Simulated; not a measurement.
A series of calculations on C₃H₈OSi

**1. Relaxation**

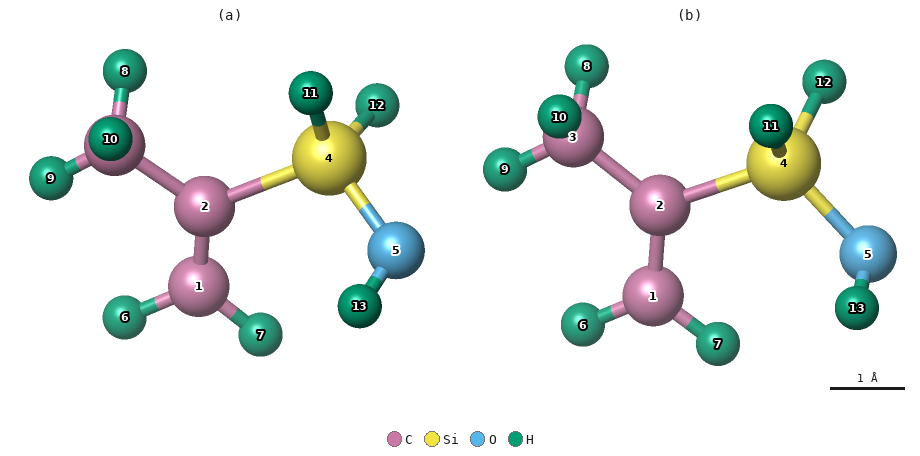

The structure of C$_{3}$H$_{8}$OSi before (left) and after (right) a relaxation, at one scale.

The picture is a ball-and-stick view, seen at a tilt.

The run was meant to prepare an end point of a later path (torsion) calculation, from a guessed geometry; whether the relaxed structure still is that end point isn't judged here.

Computed with an electronic-structure code, RKS PBE/def2-SVP.

Input file:
```yaml
crystal:
  periodic: [false, false, false]
  atoms:
    - { symbol: C, position_ang: [-1.2668, 0.7732, 0.5309] }
    - { symbol: C, position_ang: [-0.4267, -0.0195, -0.0452] }
    - { symbol: C, position_ang: [-0.7556, -0.756, -1.3329] }
    - { symbol: Si, position_ang: [1.3331, -0.3311, 0.6945] }
    - { symbol: O, position_ang: [1.8912, 1.0508, 1.3116] }
    - { symbol: H, position_ang: [-2.291, 1.0046, 0.0702] }
    - { symbol: H, position_ang: [-1.0845, 1.3528, 1.4494] }
    - { symbol: H, position_ang: [-0.6385, -1.8242, -1.1708] }
    - { symbol: H, position_ang: [-1.7227, -0.5098, -1.6515] }
    - { symbol: H, position_ang: [-0.0107, -0.4838, -2.0845] }
    - { symbol: H, position_ang: [2.1639, -0.8267, -0.3381] }
    - { symbol: H, position_ang: [1.1686, -1.3481, 1.7867] }
    - { symbol: H, position_ang: [1.6601, 1.883, 0.7945] }
basis:
  gaussian: { orbitals: def2-SVP }
hamiltonian:
  xc: pbe
relax:
  f_tol: 0.015
  max_steps: 40
```

Command:
```bash
dft run input.yaml --threads 2 --pin off --max-ram 3072MiB --backend cpu --events-out ev --progress --plain --runs-dir out
```

What changed between the two?

The energy falls by 12.5 kcal/mol in 14 accepted moves (15 points after the start). The largest force component goes from 3.5 to 0.0083 eV/Å. The line search rejected the trial step at point 10 of the run, counted from 0. H11 moves most after the best rigid fit: 0.59 Å. Largest moves by element: H 0.59 Å, O 0.50 Å, C 0.25 Å, Si 0.12 Å. Some distances before and after: Si4–H11 1.415 → 1.513 Å, Si4–O5 1.613 → 1.687 Å, C3–H9 1.048 → 1.110 Å, C1–C2 1.291 → 1.351 Å. Bond angles that change, for instance: C2–C1–H7 126.0° → 121.3°, H6–C1–H7 112.1° → 116.8°, O5–Si4–H12 109.9° → 105.3°. Among other motions, groups turn about Si4–O5 by about 30°, C2–Si4 by about 30°. The run took 38 s on 2 threads of Arm Neoverse V1, on a shared host, peak memory 0.15 GiB.

**2. Relaxation**

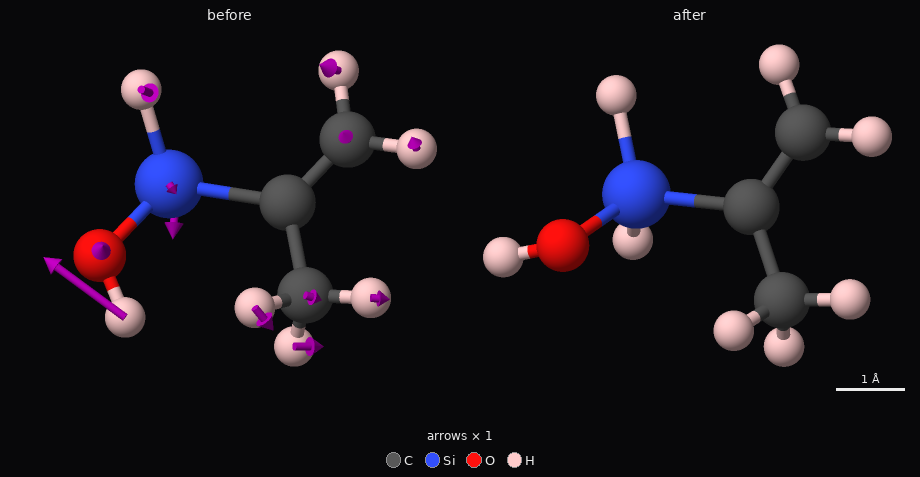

The structure of C$_{3}$H$_{8}$OSi before (left) and after (right) a relaxation, at one scale. The purple arrows give the displacements, at their true length.

Style: ball-and-stick. Shown at a tilt.

The run was meant to prepare an end point of a later path (torsion) calculation, from a guessed geometry; whether the relaxed structure still is that end point isn't judged here.

Level of theory: RKS PBE/def2-SVP. (no spin polarisation; force threshold 0.015 eV/Å; at most 40 steps)

What changed between the two?

The largest move after the best rigid fit is that of an H atom, 1.51 Å. Largest moves by element: H 1.51 Å, O 0.46 Å, C 0.30 Å, Si 0.19 Å. Some distances before and after: H–Si 1.415 → 1.514 Å, O–Si 1.613 → 1.689 Å, C–H 1.048 → 1.109 Å, C–C 1.291 → 1.352 Å. Among the angles between lasting bonds that change: H–C–H 112.1° → 116.4°, C–C–H 126.0° → 122.0°, H–C–H 112.1° → 108.1°. Among other motions, groups turn about O–Si by about 130°, C–Si by about 30°. After 25 accepted moves (35 points after the start) the energy has fallen by 13.2 kcal/mol. The largest force component goes from 3.6 to 0.01 eV/Å. The line search rejected the trial steps at points 7, 10, 11, 14, 17, 20, 26, 28 and more of the run, counted from 0. The forces were under the threshold at step 31 (counted from 0), but the run went on from there. Cost: 82 s on 2 threads of Arm Neoverse V1, with other jobs on the host, peak memory 0.15 GiB.

**3. Path**

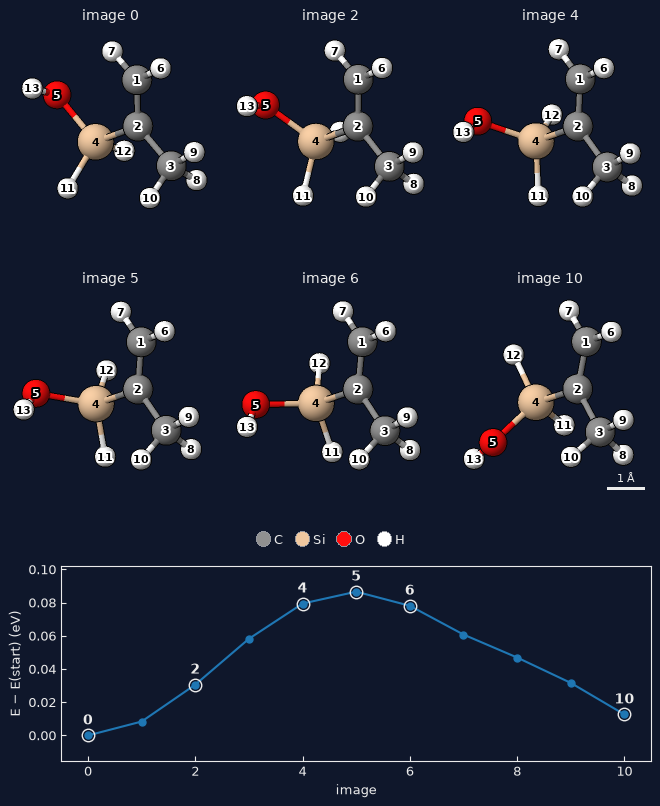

NEB run on C₃H₈OSi. Images are numbered from 0 (start) to 10 (end). A ball-and-stick model, seen from a free direction.

Theory: RKS PBE/def2-SVP. Settings: 9 movable images; climbing image; force threshold 0.05 eV/Å; iteration limit 60; starting path through a guess of the saddle point.

Describe the mechanism and the energy profile.

The motion is a rotation about the C2–Si4 bond by about 120°, with a turn of about 95° about Si4–O5. No bond forms or breaks between the ends. The energy climbs by 0.087 eV to image 5 and then falls by 0.074 eV, so the end point sits at +0.013 eV. The band is converged.

Cost: 5.4 min on 2 threads of Arm Neoverse V1, on a shared host, peak memory 0.15 GiB.
